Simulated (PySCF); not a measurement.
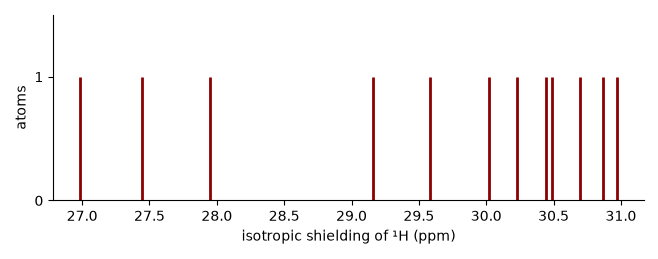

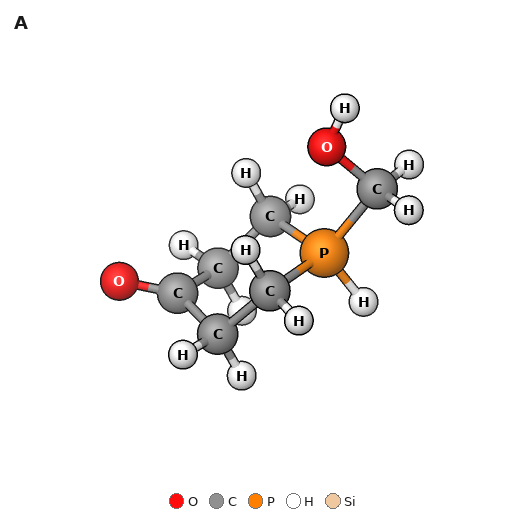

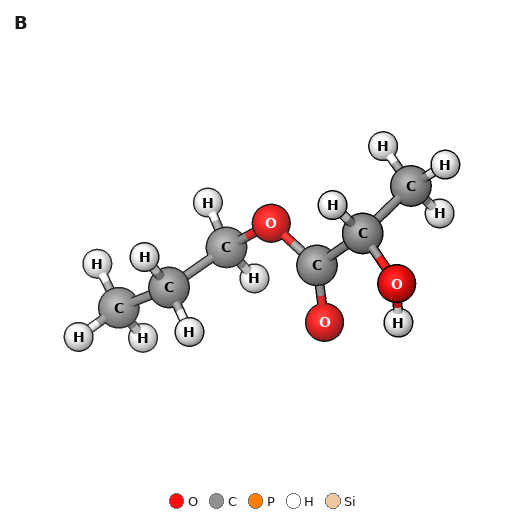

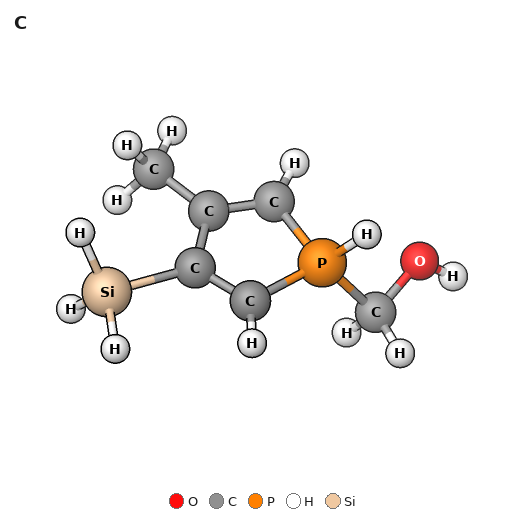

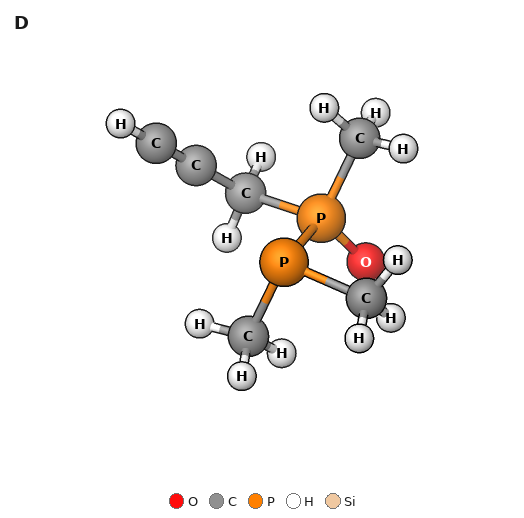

The sticks are computed shieldings of one of the molecules, for one fixed geometry (GFN2-xTB) with near-equal lines merged to their mean. Low shielding means a high chemical shift. Method: GIAO PBE0/pcSseg-1 NMR shielding, non-relativistic, gas phase (PySCF 2.14.0).

> Match the spectrum to a structure.

B, `CCCOC(=O)[C@H](C)O`. Its 12 H atoms give lines at 26.98, 27.45, 27.95, 29.16, 29.59, 30.02, 30.23, 30.44, 30.49, 30.69, 30.87, 30.97 ppm.

The geometry is semi-empirical. Around P, Si such bond lengths and angles can be off by a tenth of an ångström or more and by several degrees, and values that hang on the shape move with them.

Timing: 4 timed runs behind this (PBE0/pcSseg-1 NMR shielding; inputs of 21 atoms) took 42 to 54 s of wall time each, on one thread of Arm Neoverse V1 or Arm Neoverse V2. The hosts were shared with other jobs, which can slow a run.
